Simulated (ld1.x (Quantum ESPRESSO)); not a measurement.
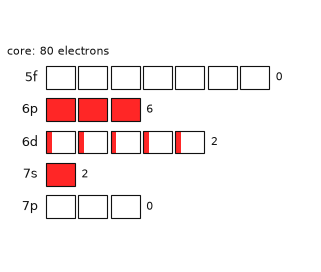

**Figure 1.** The valence shells of the reference configuration: a box for each of the 2l + 1 orbitals, shaded by the share of the shell that is filled, with the electron count at the right.

## Th: pseudopotential generation

- system: thorium (Th, Z = 90), core [Xe] 4f14 5d10 6s2, reference valence 5f0 6p6 6d2 7s2 7p0, valence charge 10.
- method: PAW potential, PBE, scalar-relativistic, made with ld1.x (Quantum ESPRESSO) 7.5

## Input
```
 &input
   title='Th', zed=90., rel=1, dft='PBE', iswitch=3,
   config='[Rn] 5f0 6d2 7s2 7p0',
   nld=4, rlderiv=4.25, eminld=-4.0, emaxld=5.0, deld=0.02
 /
 &inputp
   pseudotype=3, lpaw=.true., tm=.true., lloc=-2, rcloc=1.95,
   nlcc=.true., rcore=1.70,
   which_augfun='BESSEL', rmatch_augfun=1.60,
   file_pseudopw='Th.UPF', file_wfcaegen='ae.wfc', file_wfcncgen='nc.wfc', file_beta='beta', file_chi='chi', file_wfcusgen='us.wfc'
 /
8
7S  1  0   2.00   0.00  3.20  3.70  0.0
7S  1  0   0.00   2.35  3.20  3.70  0.0
6P  2  1   6.00   0.00  2.15  2.15  0.0
7P  3  1   0.00   0.00  2.15  2.15  0.0
6D  3  2   2.00   0.00  3.40  3.90  0.0
6D  3  2   0.00   0.70  3.40  3.90  0.0
5F  4  3   0.00   0.00  1.75  2.00  0.0
5F  4  3   0.00   0.65  1.75  2.00  0.0
 &test
   configts(1)='5f0 6p6 6d2 7s2 7p0'
 /
```

Hardware: 1 CPU thread, shared host.

Run as:
```bash
ld1.x < Th.in > Th.out
```

## Log
```
     Program LD1 v.7.5
     --------------------------- All-electron run ----------------------------

     Th
     scalar relativistic calculation

     atomic number is 90.00
     dft =PBE   lsd =0 sic =0 latt =0  beta=0.20 tr2=1.0E-14
     Exchange-correlation= PBE
                           (   1   4   3   4   0   0   0)
     mesh =1289 r(mesh) =  99.50325 a.u. xmin = -7.00 dx = 0.01250
     1 Ry =  13.60569312 eV, c = 137.03599908

     n l     nl                  e(Ry)          e(Ha)          e(eV)
     1 0     1S 1( 2.00)     -8089.5431     -4044.7715   -110063.8403
     2 0     2S 1( 2.00)     -1500.0551      -750.0275    -20409.2891
     2 1     2P 1( 6.00)     -1254.6239      -627.3120    -17070.0280
     3 0     3S 1( 2.00)      -375.9619      -187.9809     -5115.2219
     3 1     3P 1( 6.00)      -307.4729      -153.7365     -4183.3821
     4 0     4S 1( 2.00)       -94.5304       -47.2652     -1286.1518
     4 1     4P 1( 6.00)       -72.1496       -36.0748      -981.6452
     3 2     3D 1(10.00)      -246.2264      -123.1132     -3350.0809
     5 0     5S 1( 2.00)       -20.8196       -10.4098      -283.2655
     5 1     5P 1( 6.00)       -14.0063        -7.0031      -190.5651
     4 2     4D 1(10.00)       -48.9976       -24.4988      -666.6457
     6 0     6S 1( 2.00)        -3.3726        -1.6863       -45.8869
     5 2     5D 1(10.00)        -6.6807        -3.3403       -90.8955
     4 3     4F 1(14.00)       -24.2109       -12.1054      -329.4061
     6 1     6P 1( 6.00)        -1.7146        -0.8573       -23.3285
     5 3     5F 1( 0.00)        -0.2796        -0.1398        -3.8045
     6 2     6D 1( 2.00)        -0.2267        -0.1133        -3.0843
     7 0     7S 1( 2.00)        -0.3244        -0.1622        -4.4131
     7 1     7P 1( 0.00)        -0.0917        -0.0459        -1.2482

     final scf error:  5.5E-15 reached in  25 iterations

     Etot =  -52895.233354 Ry,  -26447.616677 Ha, -719676.312682 eV

     Ekin =   61732.312656 Ry,   30866.156328 Ha,  839910.901767 eV
     Encl = -133468.827397 Ry,  -66734.413699 Ha,-1815935.907054 eV
     Eh   =   19748.167878 Ry,    9874.083939 Ha,  268687.511892 eV
     Exc  =    -906.886491 Ry,    -453.443245 Ha,  -12338.819287 eV

     normalization and overlap integrals

     s(1S/1S) =  1.000000  <r> =   0.0141  <r2> =    0.0003  r(max) =   0.0084
     s(2S/2S) =  1.000000  <r> =   0.0592  <r2> =    0.0042  r(max) =   0.0498
     s(2P/2P) =  1.000000  <r> =   0.0549  <r2> =    0.0037  r(max) =   0.0423
     s(3S/3S) =  1.000000  <r> =   0.1527  <r2> =    0.0267  r(max) =   0.1405
     s(3P/3P) =  1.000000  <r> =   0.1565  <r2> =    0.0284  r(max) =   0.1441
     s(4S/4S) =  1.000000  <r> =   0.3316  <r2> =    0.1240  r(max) =   0.3167
     s(4P/4P) =  1.000000  <r> =   0.3565  <r2> =    0.1442  r(max) =   0.3371
     s(3D/3D) =  1.000000  <r> =   0.1422  <r2> =    0.0236  r(max) =   0.1165
     s(5S/5S) =  1.000000  <r> =   0.6972  <r2> =    0.5430  r(max) =   0.6621
     s(5P/5P) =  1.000000  <r> =   0.7848  <r2> =    0.6909  r(max) =   0.7318
     s(4D/4D) =  1.000000  <r> =   0.3707  <r2> =    0.1581  r(max) =   0.3371
     s(6S/6S) =  1.000000  <r> =   1.5341  <r2> =    2.6264  r(max) =   1.4193
     s(5D/5D) =  1.000000  <r> =   0.9287  <r2> =    0.9792  r(max) =   0.8292
     s(4F/4F) =  1.000000  <r> =   0.3702  <r2> =    0.1610  r(max) =   0.2975
     s(6P/6P) =  1.000000  <r> =   1.8774  <r2> =    3.9618  r(max) =   1.6698
     s(5F/5F) =  1.000000  <r> =   1.6009  <r2> =    3.2182  r(max) =   1.1476
     s(6D/6D) =  1.000000  <r> =   3.1485  <r2> =   11.7241  r(max) =   2.4295
     s(7S/7S) =  1.000000  <r> =   4.0641  <r2> =   18.6376  r(max) =   3.5349
     s(7P/7P) =  1.000000  <r> =   5.9758  <r2> =   40.9644  r(max) =   4.8924

     ------------------------ End of All-electron run ------------------------

     --------------------- Generating PAW atomic setup --------------------

      Generating local potential from pseudized AE potential:
      Matching radius rcloc =   1.9500
      Enforcing V''(0)=0 (lloc=-2)

      Local pseudo, rcloc= 1.964 Estimated cut-off energy=     8.15 Ry

      Computing core charge for nlcc:

       r > 1.71 : true rho core
       r < 1.71 : rho core = a sin(br)/r    a=   3.40  b=   1.57

      Integrated core pseudo-charge :   4.82
      Wfc-us  7S rcutus= 3.670  Estimated cut-off energy=     9.22 Ry
      Wfc-us  7S rcutus= 3.670  Estimated cut-off energy=     8.02 Ry
      Wfc-us  6D rcutus= 3.858  Estimated cut-off energy=     7.84 Ry
      Wfc-us  6D rcutus= 3.858  Estimated cut-off energy=    14.21 Ry
      Wfc-us  5F rcutus= 2.014  Estimated cut-off energy=    39.03 Ry
      Wfc-us  5F rcutus= 2.014  Estimated cut-off energy=    51.27 Ry

 %%%%%%%%%%%%%%%%%%%%%%%%%%%%%%%%%%%%%%%%%%%%%%%%%%%%%%%%%%%%%%%%%%%%%%%%%%%%%%
     Error in routine invmat (3):
     error in DGETRF
 %%%%%%%%%%%%%%%%%%%%%%%%%%%%%%%%%%%%%%%%%%%%%%%%%%%%%%%%%%%%%%%%%%%%%%%%%%%%%%

     stopping ...
```

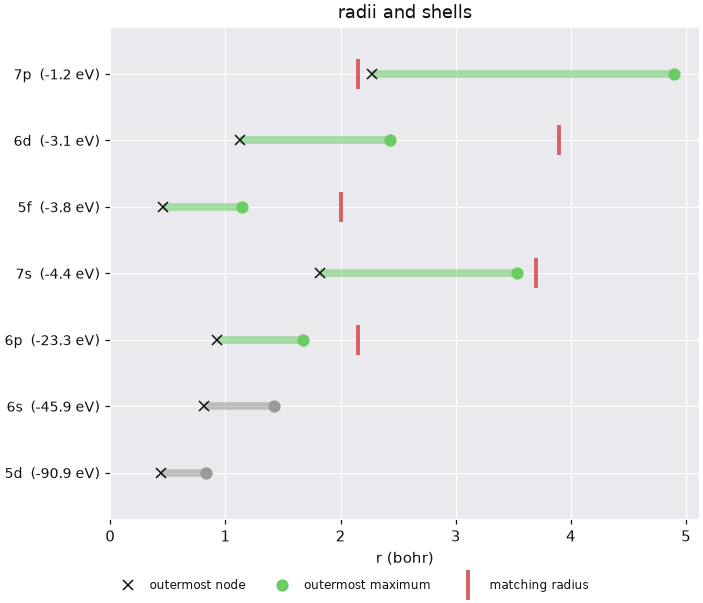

**Figure 2.** Outer shells of the all-electron reference atom: each bar runs from the outermost node (or the nucleus) to the outermost maximum of u(r); the tick is the radius chosen for the pseudo-wave. Shells without a tick have no pseudo-wave of their own. Levels, nodes and maxima are from ld1.x, scalar-relativistic.

- Radii against the shells: 6p: 2.15 bohr, outside the maximum; 7s: 3.70 bohr, outside the maximum; 5f: 2.00 bohr, outside the maximum; 6d: 3.90 bohr, outside the maximum; 7p: 2.15 bohr, inside the outermost node.

## What the run reported

```tsv
quantity	value
outcome	ended with an error
```

## Diagnosis

The generator stopped with the message “invmat: error in DGETRF”. In words: the matrix B = ⟨φ|χ⟩ of the projectors is singular.

Time and hardware: the run behind this lasted 0.13 s of wall time on one thread (processor not recorded).
